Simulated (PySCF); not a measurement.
**Run report: C₂H₅N, NMR shielding calculation**

C₂H₅N (aziridine), computed with GIAO PBE0/6-31G NMR shielding, non-relativistic, gas phase (PySCF 2.14.0).

The geometry comes from this level: GFN2-xTB. It belongs to a series of runs on one base structure; here: PBE0/6-31G; aux def2-qzvpp-jkfit. Figures and captions count atoms from 1; the log counts them from 0 in places.

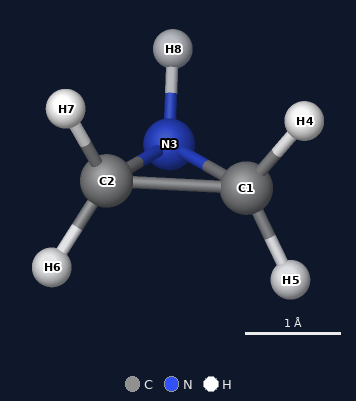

Fig. 1: The structure as given in the input (ball-and-stick view, seen at a tilt; atoms are numbered from 1 in the order of the input).

The input:
```
{"job": {"kind": "nmr", "xc": "PBE0", "basis": "6-31G", "pop": false, "scf": {"aux": "def2-qzvpp-jkfit"}}, "charge": 0, "multiplicity": 1}
C      0.780761    -0.065880     0.032376
C     -0.649232    -0.435325     0.001205
N     -0.195905     0.811481    -0.568512
H      1.232369     0.200474     0.981591
H      1.458378    -0.533660    -0.668604
H     -0.985991    -1.165444    -0.721762
H     -1.211767    -0.431171     0.928252
H     -0.419555     1.628937    -0.009110
```

The first line tells a small driver script what to run in PySCF; the rest is the geometry in Å.

Run as:
```bash
OMP_NUM_THREADS=1 python <driver script> task.json out
```

Log:
```
final grid: 60272 points
cycle   1  E = -133.6863119243  dE =  4.215e-01  |g| = 2.448e-01  |ddm| = 2.498e+00
cycle   2  E = -133.6861367900  dE =  1.751e-04  |g| = 2.739e-01  |ddm| = 6.850e-01
cycle   3  E = -133.7035316496  dE = -1.739e-02  |g| = 3.727e-02  |ddm| = 3.023e-01
cycle   4  E = -133.7037747097  dE = -2.431e-04  |g| = 1.707e-02  |ddm| = 4.336e-02
cycle   5  E = -133.7038471677  dE = -7.246e-05  |g| = 9.359e-04  |ddm| = 1.606e-02
cycle   6  E = -133.7038474807  dE = -3.130e-07  |g| = 1.869e-04  |ddm| = 2.581e-03
cycle   7  E = -133.7038474947  dE = -1.393e-08  |g| = 1.649e-05  |ddm| = 4.741e-04
cycle   8  E = -133.7038474948  dE = -1.849e-10  |g| = 1.441e-06  |ddm| = 7.709e-05
converged SCF energy = -133.7038474948

GIAO shielding tensors (ppm)
atom      isotropic    diamagn.    paramagn.     s11        s22        s33       span
  0 C      184.354     249.440     -65.086    147.748    184.600    220.714     72.967
  1 C      184.356     249.429     -65.073    147.750    184.608    220.710     72.959
  2 N      257.764     317.560     -59.796    183.704    275.152    314.437    130.732
  3 H       31.348      29.837       1.511     26.051     28.496     39.497     13.446
  4 H       31.382      29.506       1.876     25.310     27.901     40.935     15.624
  5 H       31.384      29.507       1.877     25.312     27.903     40.938     15.626
  6 H       31.348      29.836       1.513     26.052     28.496     39.497     13.446
  7 H       33.336      31.384       1.952     26.085     28.375     45.548     19.463
```

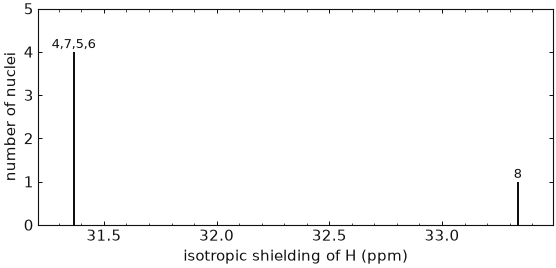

Fig. 2: Isotropic shieldings of the hydrogen nuclei in this fixed geometry, labelled by atom number; shielding grows to the right, so chemical shift grows to the left. The least shielded is H4 (31.3 ppm), the most shielded H8 (33.3 ppm).

Summary:

```json
{"quantity": "outcome", "value": "converged"}
{"quantity": "total energy", "value": "−133.703847 hartree"}
{"quantity": "HOMO", "value": "−6.49 eV"}
{"quantity": "LUMO", "value": "2.53 eV"}
{"quantity": "dipole moment", "value": "2.03 D"}
{"quantity": "isotropic shielding, C", "value": "184.4 ppm"}
{"quantity": "isotropic shielding, N", "value": "257.8 ppm"}
{"quantity": "isotropic shielding, H", "value": "31.3 to 33.3 ppm"}
{"quantity": "hardware", "value": "1 CPU thread, shared host"}
{"quantity": "wall time", "value": "4.6 s"}
{"quantity": "peak memory", "value": "0.44 GiB"}
```

Settings chosen away from the usual ones: PBE0/6-31G; aux def2-qzvpp-jkfit.
